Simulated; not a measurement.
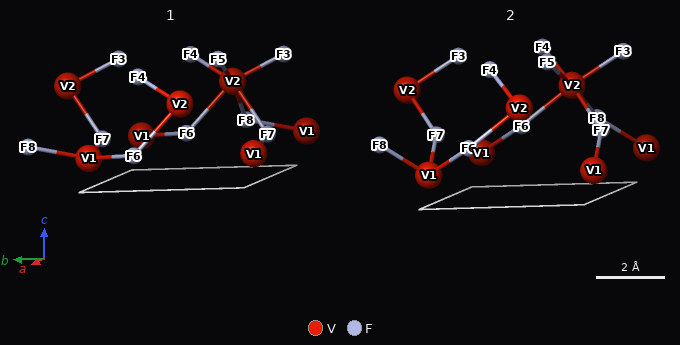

Two geometries of a slab of composition VF3, drawn at one scale. One is the start of a relaxation, the other its converged end. The picture is a ball-and-stick view of the cell of the calculation, outlined in the plane, without the vacuum, seen slightly off an axis.

Method: DFT, PAW plane waves, PBE+U. Settings: plane-wave cutoff 420 eV; k-point mesh 4 × 4 × 1; occupations gaussian; smearing width 0.0164 eV; collinear spin; U = 1.65 eV on V d; dipole correction; atoms relaxed in a fixed cell; at most 40 steps.

> Which one is relaxed?

Structure 1 is the relaxed one. The atom that moves furthest relative to the layer's centre is V1 (0.51 Å along the normal (+c)). By element the largest moves are V 0.51 Å, F 0.48 Å. The lattice vectors keep their values. Some distances before and after: V2–F6 1.928 → 2.066 Å, V2–F3 1.842 → 1.728 Å, V2–F8 1.981 → 2.086 Å, V1–F7 1.831 → 1.920 Å. Among the angles between lasting bonds that change: V1–F6–V2 143.9° → 115.9°, V1–F8–V2 147.0° → 120.1°, V1–F7–V2 145.4° → 118.7°. Over 9 geometry steps the energy falls by 1.796 eV per cell of the calculation. Largest force component: 7.6 eV/Å at the start, 0.0091 eV/Å at the end. The program noted that the starting moments weren't kept. Cost: 4.3 min on 2 threads of Arm Neoverse V2, with other jobs on the host, peak memory 0.86 GiB.
